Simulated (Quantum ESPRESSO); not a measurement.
# 2H-WSSe, 1 layer, stepped through biaxial strain, part 4 of 7

Wanted: a table for 2H-WSSe, 1 layer against biaxial strain, and what can be fitted to it.

Quantum ESPRESSO 7.5; plane-wave DFT, PBE, GBRV ultrasoft pseudopotentials.

So far. Step 2 (Variable-cell relaxation of the reference):  The last row is no step: it is a fresh SCF in the final cell with a new plane-wave basis, -0 meV from the row before. Step 3 (Relaxation with pw.x, -4 %): The relaxation lowers the energy by 16 meV an atom.

## (6) Band structure, -4 %

Bands along a path place the edges.

m0.bands.in reads:

```
&control
  prefix = 'm0.bands'
  outdir = './out'
  pseudo_dir = './pseudo'
  calculation = 'bands'
  tefield = .true.
  dipfield = .true.
/
&system
  ibrav = 0
  nat = 3
  ntyp = 3
  ecutwfc = 40
  ecutrho = 200
  occupations = 'smearing'
  smearing = 'fd'
  degauss = 0.002
  edir = 3
  emaxpos = 0.97
  eopreg = 0.04
  eamp = 0.0
  nbnd = 19
/
&electrons
  conv_thr = 1e-07
  mixing_beta = 0.4
  electron_maxstep = 120
  mixing_mode = 'plain'
/
ATOMIC_SPECIES
  Se  78.9710  se_pbe_v1.uspp.F.UPF
  W   183.8400  w_pbe_v1.2.uspp.F.UPF
  S   32.0600  s_pbe_v1.4.uspp.F.UPF
CELL_PARAMETERS angstrom
  3.12089196000000 0.00000000000000 0.00000000000000
  -1.56044598048000 2.70277171968000 0.00000000000000
  0.00000000000000 0.00000000000000 18.60481280800000
ATOMIC_POSITIONS crystal
  Se  0.333333333300 0.666666666700 0.410239127200
  W   0.000000000000 0.000000000000 0.505135053900
  S   0.333333333300 0.666666666700 0.590447620500
K_POINTS crystal_b
4
  0.0000000000 0.0000000000 0.0000000000 12
  0.5000000000 0.0000000000 0.0000000000 12
  0.3333333333 0.3333333333 0.0000000000 12
  0.0000000000 0.0000000000 0.0000000000 1
```

On the command line:

```sh
$ cp -r out/m0.scf.save out/m0.bands.save
$ cp out/m0.scf.xml out/m0.bands.xml
$ OMP_NUM_THREADS=1 mpirun -n 4 pw.x -nk 4 -in m0.bands.in > m0.bands.out
```

The program printed:

```text
[banner, memory and clock lines left out]
Program PWSCF v.7.5 starts

          URL

     Presently no symmetry can be used with electric field

     Atomic positions and unit cell read from directory:
     ./out/m0.bands.save/

     G-vector sticks info

     bravais-lattice index     =            0
     lattice parameter (alat)  =       5.8976  a.u.
     unit-cell volume          =    1059.0343 (a.u.)^3
     number of atoms/cell      =            3
     number of atomic types    =            3
     number of electrons       =        26.00
     number of Kohn-Sham states=           19
     kinetic-energy cutoff     =      40.0000  Ry
     charge density cutoff     =     200.0000  Ry
     Exchange-correlation=  SLA  PW   PBX  PBC
                           (   1   4   3   4   0   0   0)

     celldm(1)=   5.897631  celldm(2)=   0.000000  celldm(3)=   0.000000
     celldm(4)=   0.000000  celldm(5)=   0.000000  celldm(6)=   0.000000

     crystal axes: (cart. coord. in units of alat)
               a(1) = (   1.000000   0.000000   0.000000 )
               a(2) = (  -0.500000   0.866025   0.000000 )
               a(3) = (   0.000000   0.000000   5.961377 )

     reciprocal axes: (cart. coord. in units 2 pi/alat)
               b(1) = (  1.000000  0.577350 -0.000000 )
               b(2) = (  0.000000  1.154701  0.000000 )
               b(3) = (  0.000000 -0.000000  0.167746 )

     PseudoPot. # 1 for Se read from file:
     ./pseudo/se_pbe_v1.uspp.F.UPF
     Pseudo is Ultrasoft + core correction, Zval =  6.0
     Generated by new atomic code, or converted to UPF format
     Using radial grid of  877 points,  6 beta functions with:
                l(1) =   0
                l(2) =   0
                l(3) =   1
                l(4) =   1
                l(5) =   2
                l(6) =   2
     Q(r) pseudized with  8 coefficients,  rinner =    1.300   1.300   1.300
                                                       1.300   1.300

     PseudoPot. # 2 for W  read from file:
     ./pseudo/w_pbe_v1.2.uspp.F.UPF
     Pseudo is Ultrasoft + core correction, Zval = 14.0
     Generated by new atomic code, or converted to UPF format
     Using radial grid of  923 points,  8 beta functions with:
                l(1) =   0
                l(2) =   0
                l(3) =   0
                l(4) =   1
                l(5) =   1
                l(6) =   2
                l(7) =   2
                l(8) =   3
     Q(r) pseudized with  6 coefficients,  rinner =    1.350   1.350   1.350
                                                       1.350   1.350   1.350
                                                       1.350

     PseudoPot. # 3 for S  read from file:
     ./pseudo/s_pbe_v1.4.uspp.F.UPF
     Pseudo is Ultrasoft + core correction, Zval =  6.0
     Generated by new atomic code, or converted to UPF format
     Using radial grid of  907 points,  6 beta functions with:
                l(1) =   0
                l(2) =   0
                l(3) =   1
                l(4) =   1
                l(5) =   2
                l(6) =   2
     Q(r) pseudized with  8 coefficients,  rinner =    1.300   1.300   1.300
                                                       1.300   1.300

     atomic species   valence    mass     pseudopotential
     Se                6.00    78.97100     Se( 1.00)
     W                14.00   183.84000     W ( 1.00)
     S                 6.00    32.06000     S ( 1.00)

     No symmetry found

   Cartesian axes

     site n.     atom                  positions (alat units)
         1        Se     tau(   1) = (  -0.0000000   0.5773503   2.4455900  )
         2        W      tau(   2) = (   0.0000000   0.0000000   3.0113004  )
         3        S      tau(   3) = (  -0.0000000   0.5773503   3.5198807  )

     number of k points=    37  Fermi-Dirac smearing, width (Ry)=  0.0020
                       cart. coord. in units 2pi/alat
        k(    1) = (   0.0000000   0.0000000   0.0000000), wk =   0.0540541
        k(    2) = (   0.0416667   0.0240563   0.0000000), wk =   0.0540541
        k(    3) = (   0.0833333   0.0481125   0.0000000), wk =   0.0540541
        k(    4) = (   0.1250000   0.0721688   0.0000000), wk =   0.0540541
        k(    5) = (   0.1666667   0.0962250   0.0000000), wk =   0.0540541
        k(    6) = (   0.2083333   0.1202813   0.0000000), wk =   0.0540541
        k(    7) = (   0.2500000   0.1443376   0.0000000), wk =   0.0540541
        k(    8) = (   0.2916667   0.1683938   0.0000000), wk =   0.0540541
        k(    9) = (   0.3333333   0.1924501   0.0000000), wk =   0.0540541
        k(   10) = (   0.3750000   0.2165064   0.0000000), wk =   0.0540541
        k(   11) = (   0.4166667   0.2405626   0.0000000), wk =   0.0540541
        k(   12) = (   0.4583333   0.2646189   0.0000000), wk =   0.0540541
        k(   13) = (   0.5000000   0.2886751   0.0000000), wk =   0.0540541
        k(   14) = (   0.4861111   0.3127314   0.0000000), wk =   0.0540541
        k(   15) = (   0.4722222   0.3367877   0.0000000), wk =   0.0540541
        k(   16) = (   0.4583333   0.3608439   0.0000000), wk =   0.0540541
        k(   17) = (   0.4444444   0.3849002   0.0000000), wk =   0.0540541
        k(   18) = (   0.4305556   0.4089564   0.0000000), wk =   0.0540541
        k(   19) = (   0.4166667   0.4330127   0.0000000), wk =   0.0540541
        k(   20) = (   0.4027778   0.4570690   0.0000000), wk =   0.0540541
        k(   21) = (   0.3888889   0.4811252   0.0000000), wk =   0.0540541
        k(   22) = (   0.3750000   0.5051815   0.0000000), wk =   0.0540541
        k(   23) = (   0.3611111   0.5292377   0.0000000), wk =   0.0540541
        k(   24) = (   0.3472222   0.5532940   0.0000000), wk =   0.0540541
        k(   25) = (   0.3333333   0.5773503   0.0000000), wk =   0.0540541
        k(   26) = (   0.3055556   0.5292377   0.0000000), wk =   0.0540541
        k(   27) = (   0.2777778   0.4811252   0.0000000), wk =   0.0540541
        k(   28) = (   0.2500000   0.4330127   0.0000000), wk =   0.0540541
        k(   29) = (   0.2222222   0.3849002   0.0000000), wk =   0.0540541
        k(   30) = (   0.1944444   0.3367877   0.0000000), wk =   0.0540541
        k(   31) = (   0.1666667   0.2886751   0.0000000), wk =   0.0540541
        k(   32) = (   0.1388889   0.2405626   0.0000000), wk =   0.0540541
        k(   33) = (   0.1111111   0.1924501   0.0000000), wk =   0.0540541
        k(   34) = (   0.0833333   0.1443376   0.0000000), wk =   0.0540541
        k(   35) = (   0.0555556   0.0962250   0.0000000), wk =   0.0540541
        k(   36) = (   0.0277778   0.0481125   0.0000000), wk =   0.0540541
[...]
k = 0.1667 0.0962 0.0000 (  4484 PWs)   bands (ev):

   -73.2709 -37.5796 -37.4236 -37.3451 -14.0512 -12.8232  -5.4250  -3.0112
    -2.4763  -1.5172  -0.8288  -0.6966  -0.0572   2.7279   3.5361   3.6064
     4.5558   5.4446   6.2140

          k = 0.2083 0.1203 0.0000 (  4496 PWs)   bands (ev):

   -73.2683 -37.5704 -37.4724 -37.3565 -13.7982 -12.6969  -5.1555  -3.4044
    -2.8284  -1.5683  -1.0852  -0.6869  -0.2213   2.5140   3.4068   3.7014
     4.7655   5.7506   6.5277

          k = 0.2500 0.1443 0.0000 (  4528 PWs)   bands (ev):

   -73.2655 -37.5609 -37.5245 -37.3689 -13.5076 -12.5538  -4.9232  -3.7691
    -3.2287  -1.7202  -1.3286  -0.5601  -0.4332   2.4724   3.3250   3.8695
     4.9461   6.1060   6.8935

          k = 0.2917 0.1684 0.0000 (  4526 PWs)   bands (ev):

   -73.2626 -37.5761 -37.5509 -37.3809 -13.1921 -12.4015  -4.8822  -3.9798
    -3.6425  -1.9038  -1.5298  -0.6270  -0.3954   2.5794   3.3138   4.0731
     5.0874   6.4889   7.2815

          k = 0.3333 0.1925 0.0000 (  4516 PWs)   bands (ev):

   -73.2600 -37.6233 -37.5417 -37.3922 -12.8691 -12.2495  -5.1273  -4.1232
    -3.8776  -2.0782  -1.6782  -0.7318  -0.2457   2.7896   3.3811   4.2727
     5.1886   6.8203   7.3836

          k = 0.3750 0.2165 0.0000 (  4530 PWs)   bands (ev):

   -73.2577 -37.6639 -37.5338 -37.4021 -12.5626 -12.1093  -5.4804  -4.4500
    -3.8292  -2.2247  -1.7777  -0.7134  -0.1338   3.0588   3.5125   4.4340
     5.2550   6.7909   7.4444

          k = 0.4167 0.2406 0.0000 (  4524 PWs)   bands (ev):

   -73.2560 -37.6947 -37.5277 -37.4094 -12.3044 -11.9929  -5.8075  -4.7170
    -3.8006  -2.3340  -1.8393  -0.6016  -0.0627   3.3431   3.6696   4.5381
     5.2945   6.4217   7.6414

          k = 0.4583 0.2646 0.0000 (  4526 PWs)   bands (ev):

   -73.2549 -37.7142 -37.5238 -37.4140 -12.1313 -11.9127  -6.0362  -4.8854
    -3.8008  -2.4012  -1.8728  -0.4783  -0.0256   3.5824   3.7977   4.5877
     5.3143   6.0667   7.8302

          k = 0.5000 0.2887 0.0000 (  4556 PWs)   bands (ev):

   -73.2545 -37.7211 -37.5227 -37.4158 -12.0711 -11.8828  -6.1186  -4.9428
    -3.8045  -2.4240  -1.8835  -0.4259  -0.0143   3.6830   3.8470   4.6003
     5.3201   5.9190   7.9380

          k = 0.4861 0.3127 0.0000 (  4542 PWs)   bands (ev):

   -73.2545 -37.7200 -37.5225 -37.4176 -12.0659 -11.8791  -6.1062  -4.9432
    -3.7989  -2.4469  -1.8758  -0.5168   0.0235   3.6607   3.8823   4.6248
     5.2529   5.9284   8.0075

          k = 0.4722 0.3368 0.0000 (  4542 PWs)   bands (ev):

   -73.2543 -37.7172 -37.5220 -37.4234 -12.0507 -11.8684  -6.0694  -4.9448
    -3.7824  -2.5085  -1.8579  -0.7339   0.0882   3.6155   3.9602   4.6957
     5.0786   5.9554   8.1618

          k = 0.4583 0.3608 0.0000 (  4538 PWs)   bands (ev):

   -73.2541 -37.7126 -37.5213 -37.4327 -12.0262 -11.8509  -6.0088  -4.9490
    -3.7565  -2.5938  -1.8394  -1.0225   0.1442   3.5628   4.0507   4.7979
     4.8602   5.9995   8.3558

          k = 0.4444 0.3849 0.0000 (  4538 PWs)   bands (ev):

   -73.2539 -37.7060 -37.5203 -37.4455 -11.9935 -11.8274  -5.9254  -4.9579
    -3.7234  -2.6878  -1.8275  -1.3563   0.1900   3.5039   4.1264   4.6090
     4.9642   6.0621   8.5718

          k = 0.4306 0.4090 0.0000 (  4552 PWs)   bands (ev):

   -73.2536 -37.6979 -37.5194 -37.4612 -11.9544 -11.7989  -5.8209  -4.9738
    -3.6866  -2.7779  -1.8271  -1.7144   0.2324   3.4369   4.1370   4.4286
     5.1482   6.1434   8.7662

          k = 0.4167 0.4330 0.0000 (  4550 PWs)   bands (ev):

   -73.2532 -37.6882 -37.5182 -37.4789 -11.9111 -11.7664  -5.6974  -4.9980
    -3.6516  -2.8544  -2.0837  -1.8346   0.2782   3.3595   4.0173   4.3785
     5.3596   6.2399   8.8740

          k = 0.4028 0.4571 0.0000 (  4560 PWs)   bands (ev):

   -73.2529 -37.6771 -37.5169 -37.4985 -11.8663 -11.7314  -5.5581  -5.0306
    -3.6269  -2.9118  -2.4363  -1.8574   0.3323   3.2715   3.8484   4.3910
     5.5862   6.3439   8.7833

          k = 0.3889 0.4811 0.0000 (  4556 PWs)   bands (ev):

   -73.2525 -37.6646 -37.5190 -37.5157 -11.8232 -11.6957  -5.4081  -5.0684
    -3.6288  -2.9515  -2.7447  -1.8906   0.3964   3.1765   3.6938   4.4150
     5.8137   6.4444   8.5242

          k = 0.3750 0.5052 0.0000 (  4568 PWs)   bands (ev):

   -73.2522 -37.6512 -37.5397 -37.5147 -11.7849 -11.6617  -5.2600  -5.1011
    -3.6860  -3.0247  -2.9191  -1.9310   0.4675   3.0822   3.5677   4.4434
     6.0257   6.5295   8.2399

          k = 0.3611 0.5292 0.0000 (  4564 PWs)   bands (ev):

   -73.2520 -37.6374 -37.5591 -37.5139 -11.7545 -11.6326  -5.1846  -5.0641
    -3.8123  -3.1312  -2.9346  -1.9725   0.5371   2.9998   3.4756   4.4733
     6.2028   6.5892   7.9978

          k = 0.3472 0.5533 0.0000 (  4542 PWs)   bands (ev):

   -73.2518 -37.6241 -37.5758 -37.5131 -11.7346 -11.6121  -5.1974  -4.9600
    -3.9501  -3.1729  -2.9270  -2.0059   0.5905   2.9425   3.4206   4.4981
     6.3209   6.6193   7.8376

          k = 0.3333 0.5774 0.0000 (  4524 PWs)   bands (ev):

   -73.2517 -37.6172 -37.5838 -37.5127 -11.7274 -11.6044  -5.2061  -4.9149
    -4.0101  -3.1811  -2.9216  -2.0195   0.6114   2.9221   3.4029   4.5083
     6.3610   6.6259   7.7838

          k = 0.3056 0.5292 0.0000 (  4556 PWs)   bands (ev):

   -73.2520 -37.6338 -37.5614 -37.5140 -11.7615 -11.6397  -5.1622  -5.0308
    -3.8133  -3.1651  -2.9544  -1.9522   0.5227   2.9800   3.4656   4.4652
     6.2406   6.6479   7.9434

          k = 0.2778 0.4811 0.0000 (  4546 PWs)   bands (ev):

   -73.2529 -37.6476 -37.5273 -37.5171 -11.8856 -11.7386  -5.1765  -4.9713
    -3.5255  -3.0805  -3.0173  -1.7645   0.3153   2.9926   3.6112   4.3968
     5.9754   6.8292   8.2683

          k = 0.2500 0.4330 0.0000 (  4542 PWs)   bands (ev):

   -73.2545 -37.6470 -37.5227 -37.4926 -12.1232 -11.8743  -5.1524  -4.6752
    -3.5099  -3.1046  -2.7001  -1.5160   0.1150   2.7990   3.7497   4.3237
     5.6897   7.1955   8.3839

          k = 0.2222 0.3849 0.0000 (  4532 PWs)   bands (ev):

   -73.2567 -37.6306 -37.5304 -37.4589 -12.4498 -12.0369  -4.9850  -4.2578
    -3.6787  -3.1174  -2.2287  -1.2626   0.0016   2.5037   3.8143   4.1024
     5.4728   7.6312   7.7969

          k = 0.1944 0.3368 0.0000 (  4542 PWs)   bands (ev):

   -73.2595 -37.5992 -37.5402 -37.4280 -12.8238 -12.2179  -4.7325  -3.9301
    -3.7419  -3.0441  -1.7529  -1.0463  -0.0355   2.2712   3.7154   3.8242
     5.3198   7.1283   7.8612

          k = 0.1667 0.2887 0.0000 (  4518 PWs)   bands (ev):

   -73.2627 -37.5557 -37.5506 -37.4002 -13.2081 -12.4047  -4.6320  -3.9901
    -3.2603  -2.8009  -1.3296  -0.8905  -0.0610   2.2085   3.4356   3.6928
     5.1721   6.5678   7.3207

          k = 0.1389 0.2406 0.0000 (  4500 PWs)   bands (ev):

   -73.2661 -37.5626 -37.5034 -37.3762 -13.5738 -12.5847  -4.8980  -3.6612
    -2.9186  -2.3052  -1.0861  -0.7472  -0.0790   2.3229   3.3021   3.5756
     4.9787   6.0734   6.8304

          k = 0.1111 0.1925 0.0000 (  4492 PWs)   bands (ev):

   -73.2693 -37.5740 -37.4492 -37.3564 -13.8990 -12.7467  -5.2437  -3.2220
    -2.6177  -1.7740  -1.0646  -0.5837  -0.0347   2.5640   3.3762   3.5114
     4.7310   5.6527   6.4108

          k = 0.0833 0.1443 0.0000 (  4482 PWs)   bands (ev):

   -73.2722 -37.5839 -37.3986 -37.3410 -14.1677 -12.8818  -5.5583  -2.7948
    -2.3064  -1.5598  -0.8855  -0.4825   0.0355   2.9270   3.5271   3.5803
     4.4573   5.3134   6.0740

          k = 0.0556 0.0962 0.0000 (  4476 PWs)   bands (ev):

   -73.2745 -37.5918 -37.3574 -37.3301 -14.3680 -12.9831  -5.8035  -2.4386
    -2.0228  -1.6381  -0.5452  -0.3964   0.0632   3.3794   3.6486   3.7649
     4.2152   5.0593   5.8285

          k = 0.0278 0.0481 0.0000 (  4467 PWs)   bands (ev):

   -73.2759 -37.5968 -37.3305 -37.3235 -14.4914 -13.0458  -5.9585  -2.1996
    -1.8284  -1.7274  -0.3181  -0.2992   0.0476   3.7170   3.8186   3.9096
     4.1019   4.8848   5.6786

          k = 0.0000 0.0000 0.0000 (  4493 PWs)   bands (ev):

   -73.2764 -37.5987 -37.3215 -37.3215 -14.5332 -13.0670  -6.0114  -2.1151
    -1.7608  -1.7608  -0.2455  -0.2455   0.0287   3.8036   3.8036   4.0991
     4.0991   4.8067   5.6277

     XML data file, pseudopotentials, collected wavefunctions

                                        0.00s GPU  (     672 calls)
[key lines of the parts left out:]
Dipole field         -0.0008 Ry au,
```

It took 21 s on 4 MPI ranks of Arm Neoverse V1, shared host; peak memory 0.31 GiB; 84 s of CPU time.

Read from the output:

```
valence top, on the run's zero : 0.6114 eV
```

Band numbers count within the set of bands kept for display. Electronic bands along the path, in eV, zero at the highest filled level of the SCF mesh; v1 is the highest filled band, c1 the lowest empty one:

```csv
point,v4,v3,v2,v1,c1,c2,c3,c4
Γ,-2.37,-0.86,-0.86,-0.58,3.19,3.19,3.49,3.49
M,-3.04,-2.49,-1.04,-0.63,3.07,3.24,3.99,4.71
K,-3.79,-3.53,-2.63,0.00,2.31,2.79,3.90,5.75
Γ,-2.37,-0.86,-0.86,-0.58,3.19,3.19,3.49,3.49
```

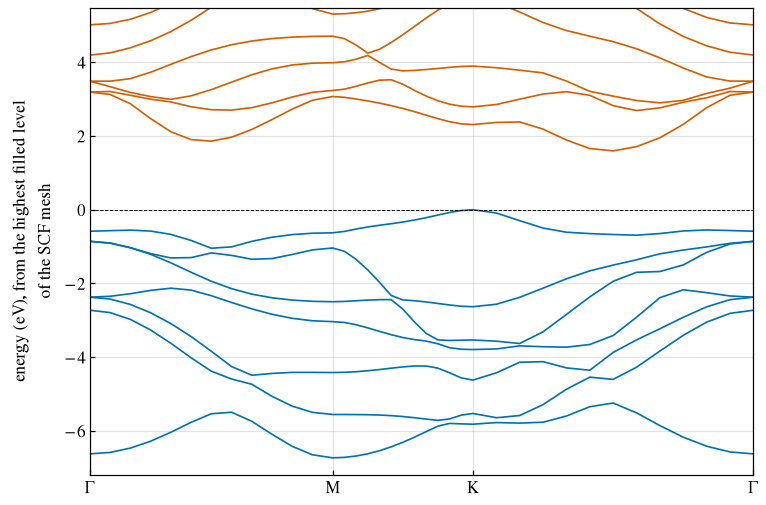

Electronic bands along the path; lines of filled and empty bands in two colours.

Along this path the valence top lies at K and the conduction bottom between K and Γ.

(Part 4 of 7 ends here.)

[Logs are printed without paths, hosts, clocks, repeated set-up lines and the standing remarks that a program may print on its own settings, such as how far it seeks lower states.]

[Hosts, paths, dates, database ids (printed as entryN), source tags and the programs' standing remarks are cut or masked in the printed files.]

[Maps of the electrostatic potential energy from the unnamed code leave out the sawtooth potential of an applied field or a dipole correction, so their vacuum need not be flat; planar profiles and work functions include it.]
